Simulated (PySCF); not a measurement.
**Two runs on LaH4O2**

System: LaH4O2, charge +3.
Method of the first run: RKS PBE0, La def2-SVP with ECP46, O def2-SVP, H def2-SVP; non-relativistic Hamiltonian with a scalar-relativistic core potential; density fitting (PySCF 2.14.0).

Text and figures count atoms from 1; the logs count them from 0 in places.

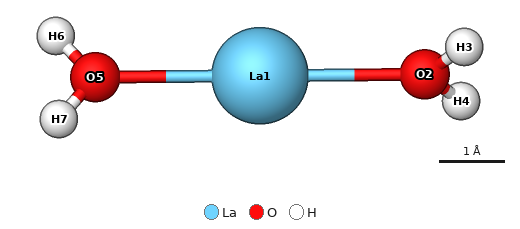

Fig. 1: The structure (ball-and-stick view, seen at a tilt; atoms are numbered from 1 in the order of the input). Sticks mark near contacts.

Input, the first run:
```python
mol = gto.M(atom='''
La     0.00000     0.00000     0.00000
O      0.00000     0.00000     2.56000
H      0.54450     0.54450     3.15000
H     -0.54450    -0.54450     3.15000
O      0.00000     0.00000    -2.56000
H      0.54450    -0.54450    -3.15000
H     -0.54450     0.54450    -3.15000''',
    basis={'La': 'def2-SVP', 'O': 'def2-SVP', 'H': 'def2-SVP'},
    ecp={'La': 'def2-SVP'},
    charge=3, spin=0)
mf = dft.RKS(mol, xc='PBE0')
mf.grids.atom_grid = (50, 194)  # f atoms: at least (60, 302), unpruned
mf = mf.density_fit()  # La def2-universal-JKFIT, O def2-universal-JKFIT, H def2-universal-JKFIT
mf.conv_tol = 1e-08; mf.max_cycle = 55
mf.kernel(dm0)
```

The script is an equivalent of the set-up of the self-consistent field. The run itself was carried out by a driver, which started from the orbitals of the step before it where there was one and computed the further properties.

Command:
```bash
OMP_NUM_THREADS=2 python <driver script>
```

Hardware: 2 threads of Arm Neoverse V2, 24 GiB of memory available, shared host.

Output (the first run):
```
init E= -173.673156793192
  HOMO = -1.47166841468231  LUMO = -0.67464653760748  gap/eV = 21.68807
cycle= 1 E= -181.084689003733  delta_E= -7.41  |g|= 3.17  |ddm|= 2.71
cycle= 2 E= -169.461184109353  delta_E= 11.6  |g|= 5.17  |ddm|=  5.6
  HOMO = -1.07588506641588  LUMO = -0.558766327020912  gap/eV = 14.07152
cycle= 3 E= -182.718200339058  delta_E= -13.3  |g|= 1.01  |ddm|= 5.25
  HOMO = -0.9446061084478  LUMO = -0.691924367103395  gap/eV = 6.87582
cycle= 4 E= -182.974824512482  delta_E= -0.257  |g|= 0.321  |ddm|= 1.39
  HOMO = -0.899914797270137  LUMO = -0.684300415851604  gap/eV = 5.86717
cycle= 5 E= -182.995985601658  delta_E= -0.0212  |g|= 0.0579  |ddm|= 0.261
  HOMO = -0.900596384252253  LUMO = -0.683963636698547  gap/eV = 5.89488
cycle= 6 E= -182.996156349479  delta_E= -0.000171  |g|= 0.0511  |ddm|= 0.0684
  HOMO = -0.907920107252091  LUMO = -0.683976293382224  gap/eV = 6.09382
cycle= 7 E= -182.996641837869  delta_E= -0.000485  |g|= 0.00505  |ddm|= 0.0333
  HOMO = -0.908710931184373  LUMO = -0.683697214997584  gap/eV = 6.12294
cycle= 8 E= -182.996646655455  delta_E= -4.82e-06  |g|= 0.00135  |ddm|= 0.00298
  HOMO = -0.908848534089576  LUMO = -0.683504950660889  gap/eV = 6.13191
cycle= 9 E= -182.996647053037  delta_E= -3.98e-07  |g|= 0.000254  |ddm|= 0.00119
  HOMO = -0.908883885058797  LUMO = -0.683488110852608  gap/eV = 6.13333
cycle= 10 E= -182.996647066585  delta_E= -1.35e-08  |g|= 1.08e-05  |ddm|= 0.000193
  HOMO = -0.908885150209932  LUMO = -0.683486968332325  gap/eV = 6.13340
cycle= 11 E= -182.996647066611  delta_E= -2.58e-11  |g|= 1.18e-06  |ddm|= 1.06e-05
  HOMO = -0.908884888165605  LUMO = -0.683487185404822  gap/eV = 6.13338
Extra cycle  E= -182.996647066612  delta_E= -7.67e-13  |g|= 1.42e-06  |ddm|= 1.98e-06
converged SCF energy = -182.996647066612
```

For the second run the input was changed thus:
```diff
-La     0.00000     0.00000     0.00000
-O      0.00000     0.00000     2.56000
-H      0.54450     0.54450     3.15000
-H     -0.54450    -0.54450     3.15000
-O      0.00000     0.00000    -2.56000
-H      0.54450    -0.54450    -3.15000
-H     -0.54450     0.54450    -3.15000''',
+La     0.27176     0.03469    -0.00155
+O     -1.01091    -0.05438     1.99058
+H     -0.68612     0.02282     2.92269
+H     -1.98443    -0.18371     2.11003
+O     -1.01273    -0.20395    -1.97870
+H     -0.69229    -0.48028    -2.87393
+H     -1.97614    -0.04012    -2.13444''',
```

Predict how the results change.

With the same method and basis, the second run lies 10.1 kcal/mol lower. The HOMO goes from −24.73 to −25.74 eV. The LUMO goes from −18.60 to −18.03 eV. The SCF takes 10 iterations against 11.

Output (the second run):
```
init E= -173.640922773415
  HOMO = -1.48378817205513  LUMO = -0.705445701175372  gap/eV = 21.17978
cycle= 1 E= -181.021271468254  delta_E= -7.38  |g|= 3.22  |ddm|= 2.75
  HOMO = -0.678628635327288  LUMO = -0.652322972404338  gap/eV = 0.71581
cycle= 2 E= -170.276344706737  delta_E= 10.7  |g|= 5.56  |ddm|= 5.48
  HOMO = -1.06854496472405  LUMO = -0.576222263965861  gap/eV = 13.39678
cycle= 3 E= -182.8132082937  delta_E= -12.5  |g|= 0.781  |ddm|= 5.01
  HOMO = -0.962112216456297  LUMO = -0.69114482262763  gap/eV = 7.37340
cycle= 4 E= -183.003330419364  delta_E= -0.19  |g|= 0.215  |ddm|= 1.43
  HOMO = -0.946548949550203  LUMO = -0.665268973076593  gap/eV = 7.65402
cycle= 5 E= -183.012368399736  delta_E= -0.00904  |g|= 0.0336  |ddm|= 0.218
  HOMO = -0.945018640692217  LUMO = -0.661740374976848  gap/eV = 7.70839
cycle= 6 E= -183.012677997744  delta_E= -0.00031  |g|= 0.00807  |ddm|= 0.0449
  HOMO = -0.945633497860135  LUMO = -0.662732395718747  gap/eV = 7.69813
cycle= 7 E= -183.01269542563  delta_E= -1.74e-05  |g|= 0.0012  |ddm|= 0.00991
  HOMO = -0.945704784639426  LUMO = -0.662713375985362  gap/eV = 7.70059
cycle= 8 E= -183.012695696051  delta_E= -2.7e-07  |g|= 0.00035  |ddm|= 0.000961
  HOMO = -0.945725672534341  LUMO = -0.662680926872278  gap/eV = 7.70204
cycle= 9 E= -183.012695714873  delta_E= -1.88e-08  |g|= 0.000212  |ddm|= 0.000295
  HOMO = -0.94573111571212  LUMO = -0.662671603861594  gap/eV = 7.70244
cycle= 10 E= -183.012695723106  delta_E= -8.23e-09  |g|= 5.89e-05  |ddm|= 0.000129
  HOMO = -0.94575027570539  LUMO = -0.662665935636668  gap/eV = 7.70312
Extra cycle  E= -183.012695722254  delta_E= 8.52e-10  |g|= 9.11e-05  |ddm|= 0.000104
converged SCF energy = -183.012695722254
```

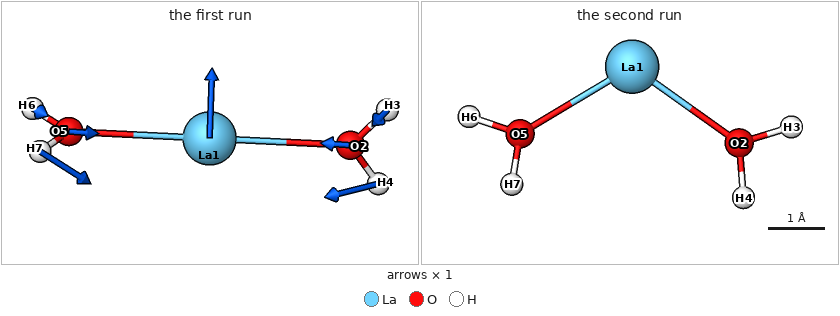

Fig. 2: The two input geometries at one scale (ball-and-stick view, seen at a tilt). The blue arrows on the first give the shifts of the atoms after the best rigid fit, at true length. The atom that moves furthest after the best rigid fit is La1 (1.30 Å). Largest moves by element: La 1.30 Å, H 1.21 Å, O 0.58 Å. Among the contacts that change: La1–O2 2.560 → 2.371 Å, O2–H3 0.970 → 0.990 Å.

The two runs side by side:

| quantity | the first run | the second run |
| --- | --- | --- |
| outcome | converged | converged |
| total energy (hartree) | −182.996647 | −183.012696 |
| HOMO (eV) | −24.73 | −25.74 |
| LUMO (eV) | −18.60 | −18.03 |
| SCF iterations | 11 | 10 |
| basis functions | 80 | 80 |
| wall time (shared host) | 2.4 s | 1 s |
